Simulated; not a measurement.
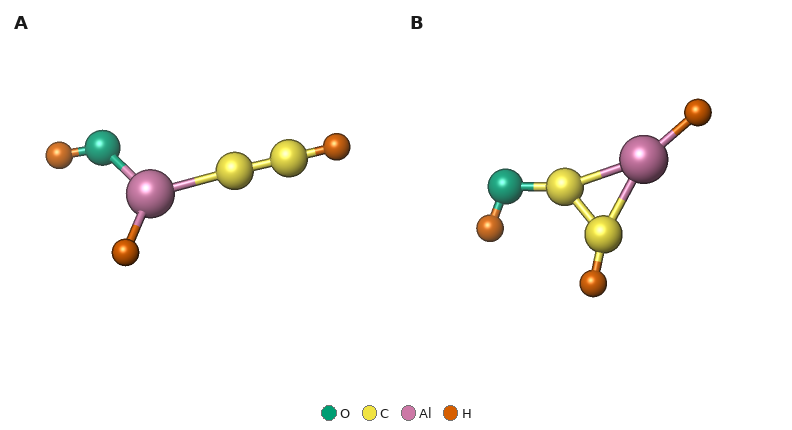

2 stationary structures of one formula. Geometries: PBE0-D4/def2-TZVP. Electronic energies: RHF-CCSD(T) (frozen core)/def2-TZVPP, without zero-point energy. No frequency run is at hand to confirm each as a minimum. Each is one conformer, not always the lowest.

> Which structure is the most stable?

A is lowest (Cs); B lies 2.365 eV above it (Cs).

Give E(B) − E(A) in eV at these levels too: PBE0-D4/def2-TZVPP; r2SCAN-D4/def2-TZVPP; PBE-D4/def2-TZVPP; ωB97M-V/def2-TZVPP; PBE0-D4/def2-TZVP; RHF-CCSD(T) (frozen core)/def2-TZVPP; B3LYP-D4/def2-TZVPP.

```tsv
level	E(B) − E(A) (eV)
PBE0-D4/def2-TZVPP	+1.897
r2SCAN-D4/def2-TZVPP	+2.048
PBE-D4/def2-TZVPP	+1.833
ωB97M-V/def2-TZVPP	+2.190
PBE0-D4/def2-TZVP	+1.890
RHF-CCSD(T) (frozen core)/def2-TZVPP	+2.365
B3LYP-D4/def2-TZVPP	+2.249
```

Time and hardware: 14 timed runs behind this (inputs of 7 atoms) needed 1.2 s to 3.7 min of wall time each (median 3.4 s), on 2 threads of Arm Neoverse V1 or Intel Xeon 6975P-C. The hosts were shared, and the program was a development build.
